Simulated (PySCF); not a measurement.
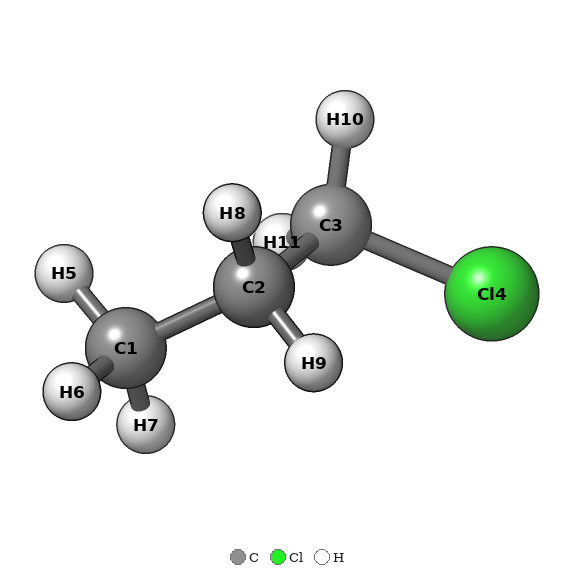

Geometry: an image of a reaction path computed with GFN2-xTB, not a minimum. Electric field gradients from the ground-state density, B3LYP/pcJ-1 (PySCF 2.14.0), non-relativistic apart from any core potentials.

Give the largest field-gradient component, the quadrupole coupling constant and the asymmetry for 35Cl at Cl4 (Q = −81.7 mb), 2H at H5 (Q = 2.86 mb), 2H at H6 (Q = 2.86 mb), 2H at H7 (Q = 2.86 mb), 2H at H8 (Q = 2.86 mb).

```csv
atom,V_zz (a.u.),e²qQ/h (MHz),η
Cl4,3.882,−74.5,0.01
H5,0.302,0.203,0.03
H6,0.305,0.205,0.02
H7,0.302,0.203,0.03
H8,0.292,0.196,0.04
```

Timing: the B3LYP/pcJ-1 indirect spin-spin coupling run behind this (11 atoms in its input) needed 16 s of wall time on one thread of Intel Xeon Platinum 8488C, with a peak memory of 0.77 GiB. The host was shared, so the time is rough.
